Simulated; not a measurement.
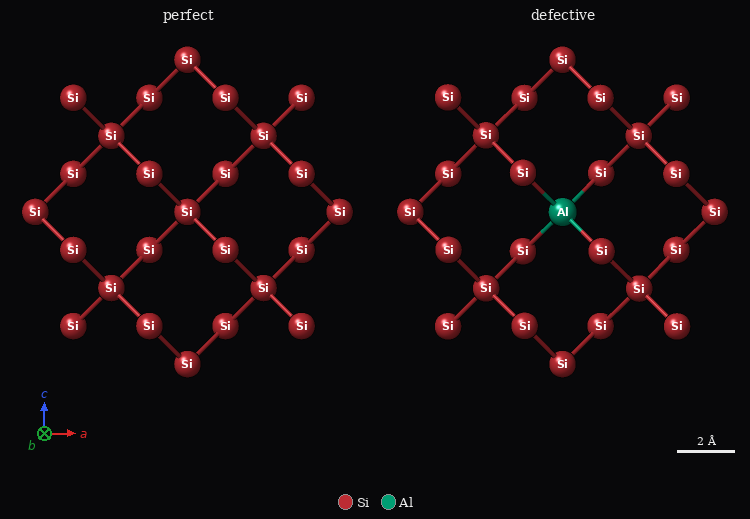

Left: perfect Si. Right: the same region with one point defect, after relaxing the atoms in a supercell of 64 sites. A ball-and-stick model of the atoms within 6.0 Å of one point, in a slice 5.0 Å thick across the line of sight, seen along the b axis.

Method: DFT, PBEsol, PAW, plane waves. Set-up: plane-wave cutoff 420 eV; k-point mesh 1 × 1 × 1; mesh shifted by (0.25, 0.25, 0.25); collinear spin. Fermi-Dirac smearing of 0.01 eV. The axes drawn are those of the host's conventional cell.

What kind of defect was made?

Answer. A silicon atom is replaced by aluminium.

The charge state of the cell is 0.

How does the lattice respond?

Answer. In the host the Si atom has 4 Si at 2.35 Å; the Al atom ends with 4 Si at 2.41 to 2.44 Å. Of the host's atoms, a silicon atom moves furthest from its site, by 0.08 Å. The cell's net moment is 0.96 μB.

The PBEsol relaxation behind this (64 atoms in its input) took 67 s on 7 threads (processor not recorded). The program was a development build.
